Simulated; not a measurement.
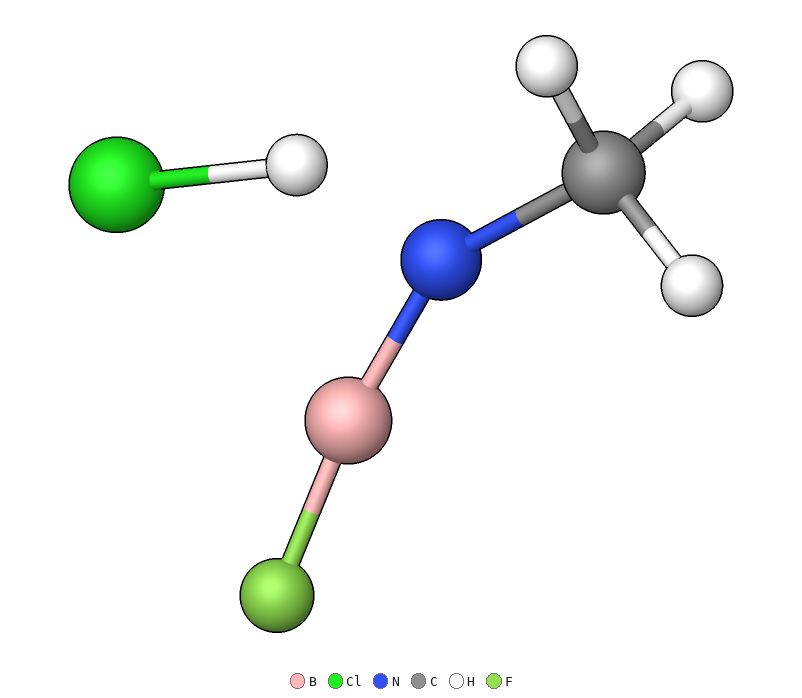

Sticks follow a distance rule. Harmonic vibrations computed with RKS PBE0-D4/def2-TZVP at a stationary point of the same level.

Minimum or transition state?

Answer. A first-order saddle point: one imaginary frequency, 926i cm⁻¹.

How many vibrational modes are there, and where do they lie?

Answer. 21 modes: 926i, 81, 125, 157, 161, 445, 481, 525, 790, 817, 1129, 1148, 1257, 1419, 1457, 1490, 1501, 2038, 3049, 3118, 3125 cm⁻¹.

Run time: the PBE0-D4/def2-TZVP vibrational analysis behind this (9 atoms in its input) took 1.7 min (wall time) on 4 threads (processor not recorded). The program was a development build.
